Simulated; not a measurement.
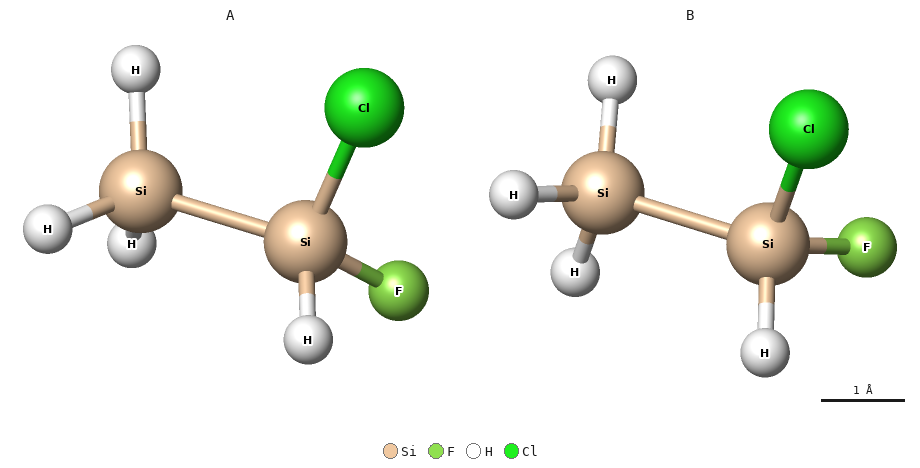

Two geometries of Si$_{2}$H$_{4}$ClF, drawn at one scale. One is the start of a relaxation, the other its converged end. Style: ball-and-stick. Shown at a tilt.

Theory: RKS B3LYP/6-31G* in the program. Settings: no spin polarisation; force threshold 0.03 eV/Å; at most 50 steps.

Which geometry has the lower energy?

Answer. Structure B is the relaxed one. The run was meant to prepare an end point of a later path (reaction) calculation, from a guessed geometry; whether the relaxed structure still is that end point isn't judged here. After 9 accepted moves (10 points after the start) the energy has fallen by 27.0 kJ/mol. The largest force component goes from 1.4 to 0.024 eV/Å. The line search rejected the trial step at point 6 of the run, counted from 0. The F atom moves most after the best rigid fit: 0.56 Å. By element the largest moves are F 0.56 Å, H 0.50 Å, Cl 0.49 Å, Si 0.05 Å. Near-neighbour distances that change, for instance: H–Si 1.450 → 1.484 Å, F–Si 1.592 → 1.614 Å, Cl–Si 2.068 → 2.078 Å, Si–Si 2.353 → 2.346 Å. Bond angles that change, for instance: F–Si–H 91.0° → 107.6°, F–Si–Si 115.6° → 110.3°, H–Si–Si 119.6° → 114.7°. Among other motions, groups turn about Si–Si by about 35°.

The B3LYP/6-31G* relaxation behind this (8 atoms in its input) needed 15 s of wall time on one thread of AMD EPYC 9R45 (Zen 5), with a peak memory of 0.18 GiB. The command was `dft run input.yaml --threads 1 --pin off --max-ram 2048MiB --backend cpu --events-out ev --progress --plain --runs-dir out`. The host was shared, and the program was a development build.
